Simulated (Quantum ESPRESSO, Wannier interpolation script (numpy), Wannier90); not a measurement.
# Berry curvature and Hall response of 2H CoCl2 monolayer, part 2 of 3

Aim: the intrinsic anomalous Hall and Nernst conductivities of 2H CoCl2 monolayer, and how far they are converged.

Quantum ESPRESSO and Wannier90; PBE, plane waves, spinors with spin–orbit coupling; Wannier interpolation.

So far. Step 3 (Relaxation): Over 10 geometries the lattice constant goes from 3.189 to 3.327 Å and the thickness between the outer atoms from 3.09 to 3.01 Å; the total force ends at 0.001 eV/Å. Step 4 (SCF on spinors): The run ends ferromagnetic, in the typed pattern.

### 6. States on the Wannier mesh

Level of this step: PBE plane-wave DFT on spinors with spin-orbit coupling, PseudoDojo norm-conserving fully relativistic potentials (Quantum ESPRESSO).

This interface needs every point of a uniform mesh, without symmetry, and many empty states for the outer window.

Contents of nscf.in:

```
&control
  calculation = 'nscf', prefix = 'w', outdir = './tmp', pseudo_dir = './pseudo', verbosity = 'low'
/
&system
  ibrav = 0, nat = 3, ntyp = 2
  ecutwfc = 82
  occupations = 'smearing', smearing = 'fd', degauss = 0.003675
  nbnd = 102
  noncolin = .true., lspinorb = .true.
  starting_magnetization(1) = 0.265, angle1(1) = 0.0000, angle2(1) = 0.0000
  nosym = .true., noinv = .true.
/
&electrons
  conv_thr = 1e-09, mixing_beta = 0.4, mixing_mode = 'plain', electron_maxstep = 100, diago_full_acc = .true.
/
CELL_PARAMETERS angstrom
 3.32725418 0.00000000 0.00000000
 -1.66362709 2.88148664 0.00000000
 0.00000000 0.00000000 15.95000000
ATOMIC_SPECIES
 Co 1.0 Co.upf
 Cl 1.0 Cl.upf
ATOMIC_POSITIONS crystal
 Co 0.00000000 0.00000000 0.50000000
 Cl 0.33333333 0.66666667 0.59432399
 Cl 0.33333333 0.66666667 0.40567601
K_POINTS crystal
25
 0.0000000000 0.0000000000 0.0000000000 0.04000000
 0.0000000000 0.2000000000 0.0000000000 0.04000000
 0.0000000000 0.4000000000 0.0000000000 0.04000000
 ... (the rest of the uniform mesh)
```

Started as:

```bash
> OMP_NUM_THREADS=1 mpirun -n 4 pw.x -nk 4 -in nscf.in > nscf.out
```

The program printed:

```text
     [... lines left out ...]
Program PWSCF v.7.5 starts
     [... lines left out ...]
     number of atoms/cell      =            3
     [... lines left out ...]
     number of electrons       =        31.00
     number of Kohn-Sham states=          102
     kinetic-energy cutoff     =      82.0000  Ry
     charge density cutoff     =     328.0000  Ry
     [... lines left out ...]
     Noncollinear calculation with spin-orbit
     [... lines left out ...]
     No symmetry found
     [... lines left out ...]
     number of k points=    25  Fermi-Dirac smearing, width (Ry)=  0.0037
     [... lines left out ...]
     the Fermi energy is    -0.9889 ev
     (compare with:    -0.9864 eV, computed in scf)
     [... lines left out ...]
```

Wall time 5.7 min (4 MPI ranks of Intel Xeon Platinum 8375C at 2.90GHz (Ice Lake), shared host); 23 min of CPU time.

### 7. Overlaps, projections and spin matrices

Overlaps between neighbouring points give spreads and the position operator; the spin matrices serve the spin current.

Contents of pw2wan.in:

```
&inputpp
  outdir = './tmp', prefix = 'w', seedname = 'w'
  write_mmn = .true., write_amn = .true., write_spn = .true., spn_formatted = .true.
/
```

Started as:

```bash
> OMP_NUM_THREADS=1 mpirun -n 4 pw2wannier90.x -in pw2wan.in > pw2wannier90.out
```

The program printed:

```text
     [... lines left out ...]
Program PW2WANNIER v.7.5 starts
     [... lines left out ...]
```

Elapsed: 45 s, on 4 MPI ranks; 3 min of CPU time.

### 8. Wannier90

The subspace is chosen for smoothness across the zone with the frozen states kept; with no localisation steps the functions are the projections of the trial orbitals on that subspace.

Contents of w.win:

```
num_wann = 28
num_bands = 94
exclude_bands = 1-8
dis_win_max = 20.57
dis_froz_max = 2.01
dis_num_iter = 100
dis_conv_tol = 1e-7
dis_mix_ratio = 0.8
num_iter = 0
conv_tol = 1e-6
conv_window = 4
num_print_cycles = 50
guiding_centres = true
spinors = true
spn_formatted = true
write_u_matrices = true
begin projections
f=0.000000,0.000000,0.500000:s;d
f=0.333333,0.666667,0.594324:s;p
f=0.333333,0.666667,0.405676:s;p
end projections
begin unit_cell_cart
ang
 3.32725418 0.00000000 0.00000000
 -1.66362709 2.88148664 0.00000000
 0.00000000 0.00000000 15.95000000
end unit_cell_cart
begin atoms_frac
Co 0.00000000 0.00000000 0.50000000
Cl 0.33333333 0.66666667 0.59432399
Cl 0.33333333 0.66666667 0.40567601
end atoms_frac
mp_grid = 5 5 1
begin kpoints
 0.0000000000 0.0000000000 0.0000000000
 0.0000000000 0.2000000000 0.0000000000
 0.0000000000 0.4000000000 0.0000000000
 ... (the rest of the uniform mesh)
end kpoints
```

Started as:

```bash
> OMP_NUM_THREADS=1 mpirun -n 4 wannier90.x w > wannier90.out
```

The program printed:

```text
[excerpt: banners, tables of k-points and intermediate centres left out]
                                    SYSTEM
                                    ------
                              Lattice Vectors (Ang)
                    a_1     3.327254   0.000000   0.000000
                    a_2    -1.663627   2.881487   0.000000
                    a_3     0.000000   0.000000  15.950000
                   Unit Cell Volume:     152.91964  (Ang^3)
                        Reciprocal-Space Vectors (Ang^-1)
                    b_1     1.888400   1.090268  -0.000000
                    b_2     0.000000   2.180536   0.000000
                    b_3     0.000000  -0.000000   0.393930
 *----------------------------------------------------------------------------*
 |   Site       Fractional Coordinate          Cartesian Coordinate (Ang)     |
 +----------------------------------------------------------------------------+
 | co   1   0.00000   0.00000   0.50000   |    0.00000   0.00000   7.97500    |
 | cl   1   0.33333   0.66667   0.59432   |   -0.00000   1.92099   9.47947    |
 | cl   2   0.33333   0.66667   0.40568   |   -0.00000   1.92099   6.47053    |
 *----------------------------------------------------------------------------*
                                ------------
                                K-POINT GRID
                                ------------
             Grid size =  5 x  5 x  1      Total points =   25
 *---------------------------------- MAIN ------------------------------------*
 |  Number of Wannier Functions               :                28             |
 |  Number of Objective Wannier Functions     :                28             |
[... cut ...]
 | Iter  Delta Spread     RMS Gradient      Spread (Ang^2)      |<-- CONV
 +--------------------------------------------------------------------+<-- CONV
 Initial State
      0     0.280E+02     0.0000000000       27.9667305146  <-- CONV
 Final State
  WF centre and spread    1  ( -0.000027,  0.000016,  7.975000 )     1.81276135
  WF centre and spread    2  ( -0.000040,  0.000023,  7.975000 )     1.93098306
  WF centre and spread    3  (  0.000000, -0.000000,  7.975000 )     0.53101538
  WF centre and spread    4  (  0.000000, -0.000000,  7.975000 )     0.60177385
  WF centre and spread    5  ( -0.000000, -0.002950,  7.975000 )     0.48288914
  WF centre and spread    6  ( -0.000000, -0.003047,  7.975000 )     0.57427554
  WF centre and spread    7  ( -0.000000,  0.002967,  7.975000 )     0.48288948
  WF centre and spread    8  ( -0.000000,  0.003068,  7.975000 )     0.57427555
  WF centre and spread    9  (  0.000000, -0.013878,  7.975000 )     0.52424354
  WF centre and spread   10  (  0.000000, -0.028161,  7.975000 )     0.63538051
  WF centre and spread   11  ( -0.000000,  0.013889,  7.975000 )     0.52424371
  WF centre and spread   12  ( -0.000000,  0.028186,  7.975000 )     0.63538123
  WF centre and spread   13  ( -0.000015,  1.921000,  9.466394 )     0.83896208
  WF centre and spread   14  ( -0.000015,  1.921000,  9.466497 )     0.84271533
  WF centre and spread   15  ( -0.000001,  1.920992,  9.442498 )     1.26873594
  WF centre and spread   16  ( -0.000002,  1.920992,  9.446888 )     1.29448659
  WF centre and spread   17  (  0.000015,  1.930097,  9.417823 )     1.26215700
  WF centre and spread   18  (  0.000014,  1.932020,  9.421922 )     1.27954954
  WF centre and spread   19  ( -0.000000,  1.911672,  9.417825 )     1.26215580
  WF centre and spread   20  ( -0.000001,  1.909691,  9.421924 )     1.27954677
  WF centre and spread   21  ( -0.000015,  1.921000,  6.483606 )     0.83896208
  WF centre and spread   22  ( -0.000015,  1.921000,  6.483503 )     0.84271533
  WF centre and spread   23  ( -0.000001,  1.920992,  6.507502 )     1.26873594
  WF centre and spread   24  ( -0.000002,  1.920992,  6.503112 )     1.29448659
  WF centre and spread   25  (  0.000015,  1.930097,  6.532177 )     1.26215701
  WF centre and spread   26  (  0.000014,  1.932020,  6.528078 )     1.27954954
  WF centre and spread   27  ( -0.000000,  1.911672,  6.532175 )     1.26215581
  WF centre and spread   28  ( -0.000001,  1.909691,  6.528076 )     1.27954676
  Sum of centres and spreads ( -0.000079, 30.735041,223.300000 )    27.96673042
         Spreads (Ang^2)       Omega I      =    20.544673568
        ================       Omega D      =     0.013724106
                               Omega OD     =     7.408332841
    Final Spread (Ang^2)       Omega Total  =    27.966730515
 Writing checkpoint file w.chk... done
 *---------------------------------------------------------------------------*
 |                               PLOTTING                                    |
 *---------------------------------------------------------------------------*
 All done: wannier90 exiting
```

Read from the output:

```
gauge-invariant spread : 20.54 Å²
diagonal spread        : 0.01372 Å²
off-diagonal spread    : 7.408 Å²
total spread           : 27.97 Å²
```

### 9. Check of the interpolation

Before any sum the model is held against the path.

Contents of w.win:

```
(the same file with)
geninterp = true
```

Started as:

```bash
> OMP_NUM_THREADS=1 postw90.x w > geninterp.out
```

The program printed:

```text
[excerpt: banners, tables of k-points and intermediate centres left out]
                                    SYSTEM
                                    ------
                              Lattice Vectors (Ang)
                    a_1     3.327254   0.000000   0.000000
                    a_2    -1.663627   2.881487   0.000000
                    a_3     0.000000   0.000000  15.950000
                   Unit Cell Volume:     152.91964  (Ang^3)
                        Reciprocal-Space Vectors (Ang^-1)
                    b_1     1.888400   1.090268  -0.000000
                    b_2     0.000000   2.180536   0.000000
                    b_3     0.000000  -0.000000   0.393930
 *----------------------------------------------------------------------------*
 |   Site       Fractional Coordinate          Cartesian Coordinate (Ang)     |
 +----------------------------------------------------------------------------+
 | co   1   0.00000   0.00000   0.50000   |    0.00000   0.00000   7.97500    |
 | cl   1   0.33333   0.66667   0.59432   |   -0.00000   1.92099   9.47947    |
 | cl   2   0.33333   0.66667   0.40568   |   -0.00000   1.92099   6.47053    |
 *----------------------------------------------------------------------------*
 *-------------------------------- POSTW90 -----------------------------------*
 |  Number of Wannier Functions               :                28             |
 |  Number of electrons per state             :                 1             |
 |  Scissor shift applied to conduction bands :             0.000             |
 |  Number of valence bands                   :       not defined             |
 |  Fermi energy (eV)                         :             0.000             |
 |  Output verbosity (1=low, 5=high)          :                 1             |
[... cut ...]
 *----------------------------------------------------------------------------*
 *----------------------------------------------------------------------------*
 *------------------------Generic Band Interpolation--------------------------*
 |  Compute Properties at given k-points      :                 T             |
 |  Calculate band gradients                  :                 F             |
 |  Write data into a single file             :                 T             |
 *----------------------------------------------------------------------------*
 *---------------------------------- K-MESH ----------------------------------*
 +----------------------------------------------------------------------------+
 |                    Distance to Nearest-Neighbour Shells                    |
 |                    ------------------------------------                    |
 |          Shell             Distance (Ang^-1)          Multiplicity         |
 |          -----             -----------------          ------------         |
 +----------------------------------------------------------------------------+
 | The b-vectors are chosen automatically                                     |
 | The following shells are used:                       1,  2                 |
 +----------------------------------------------------------------------------+
 |                        Shell   # Nearest-Neighbours                        |
 |                        -----   --------------------                        |
 |                          1               2                                 |
 |                          2               6                                 |
 +----------------------------------------------------------------------------+
 | Completeness relation is fully satisfied [Eq. (B1), PRB 56, 12847 (1997)]  |
 +----------------------------------------------------------------------------+
 |                  b_k Vectors (Ang^-1) and Weights (Ang^2)                  |
 |                  ----------------------------------------                  |
 |            No.         b_k(x)      b_k(y)      b_k(z)        w_b           |
 |            ---        --------------------------------     --------        |
 +----------------------------------------------------------------------------+
 |                           b_k Directions (Ang^-1)                          |
 |                           -----------------------                          |
 |            No.           x           y           z                         |
 |            ---        --------------------------------                     |
 +----------------------------------------------------------------------------+
 Reading restart information from file w.chk :
 written on   at 03:32:48 ... done
 *---------------------------------------------------------------------------*
 |                      Generic Band Interpolation routines                  |
 *---------------------------------------------------------------------------*
 |                                All done.                                  |
 *---------------------------------------------------------------------------*
 *===========================================================================*
 *===========================================================================*
 All done: postw90 exiting
```

Wannier model against the run's bands. The electronic bands at the labelled points (eV, zero at the Fermi level; # counts the bands kept):

```tsv
point	#16	#17	#18	#19	#20	#21	#22	#23
Γ	-1.17	-1.17	-0.88	0.27	0.34	0.57	0.66	4.79
M	-1.23	-1.14	-1.07	-0.17	-0.05	1.10	1.18	6.21
K	-1.66	-1.15	-0.76	-0.61	0.38	1.04	1.13	6.44
Γ	-1.17	-1.17	-0.88	0.27	0.34	0.57	0.66	4.79
```

The same for DFT:

```tsv
point	#16	#17	#18	#19	#20	#21	#22	#23
Γ	-1.17	-1.17	-0.88	0.27	0.34	0.57	0.66	3.37
M	-1.23	-1.14	-1.07	-0.17	-0.05	1.10	1.19	4.07
K	-1.66	-1.15	-0.75	-0.61	0.40	1.04	1.12	5.07
Γ	-1.17	-1.17	-0.88	0.27	0.34	0.57	0.66	3.37
```

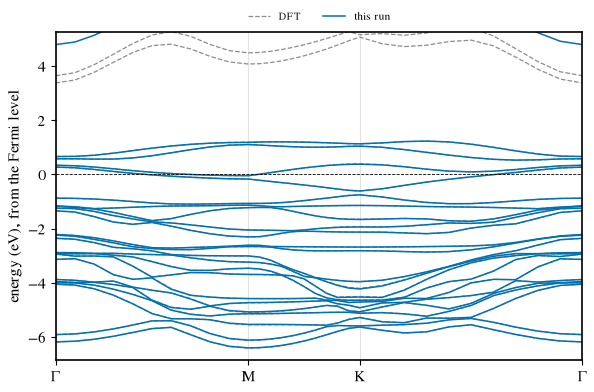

Electronic bands along the path; dashed: DFT.

Numbers from this step:

| Item | Value |
| --- | --- |
| miss along the path near the Fermi energy, r.m.s. | 0.0037 eV |
| miss along the path near the Fermi energy, largest | 0.0195 eV |

(Part 2 of 3 ends here.)

[Logs and program files are shortened in this print: banners, set-up blocks, solver, clock and traceback lines can be left out without a mark of their own.]

[Logs are printed without paths, hosts, clocks, repeated set-up lines and the standing remarks that a program may print on its own settings, such as how far it seeks lower states.]

[Hosts, paths, dates, database ids (printed as entryN), source tags and the programs' standing remarks are cut or masked in the printed files.]

[Where a cell is said to come from a database of computed structures, the database is the Materials Project.]

[Lattice constants of own cells that a recipe calls measured were typed without a cited source.]
